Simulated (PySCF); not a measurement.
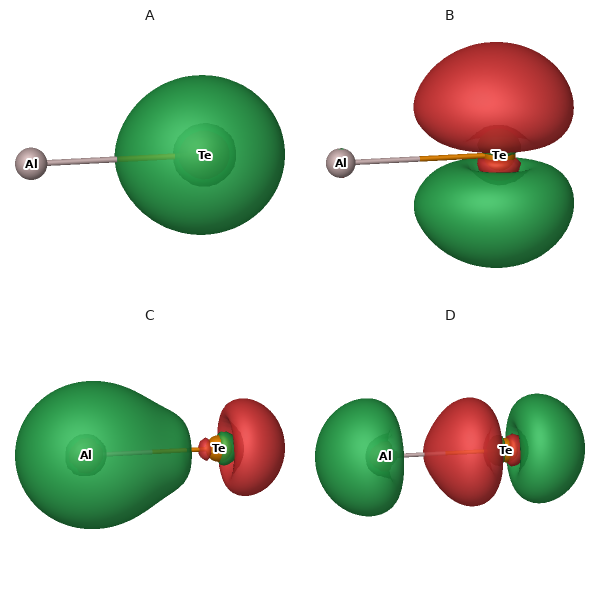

The picture shows: AlTe (charge +1, triplet). Four frontier β-spin orbitals, each drawn at the value that holds 80 % of its norm (green and red are the two phases), in no order; of a degenerate pair one member is drawn.

Core potentials replace the inner electrons of Te.

All numbers below come from PySCF 2.14.0, PBE0/def2-SVP, non-relativistic Hamiltonian with scalar-relativistic core potentials where named, at a bond length of 3.125 Å.

**Label each orbital by symmetry, say whether it is occupied, and order them by energy.**

Orbital A: σ, occupied in this spin, −21.24 eV; almost wholly on Te.
Orbital C: σ, occupied in this spin, −14.73 eV; mainly on Al (80 %).
Orbital D: σ, occupied in this spin, −11.58 eV; shared between the atoms (Al 40 %, Te 60 %).
Orbital B: π, empty in this spin, −9.39 eV; mainly on Te (95 %).
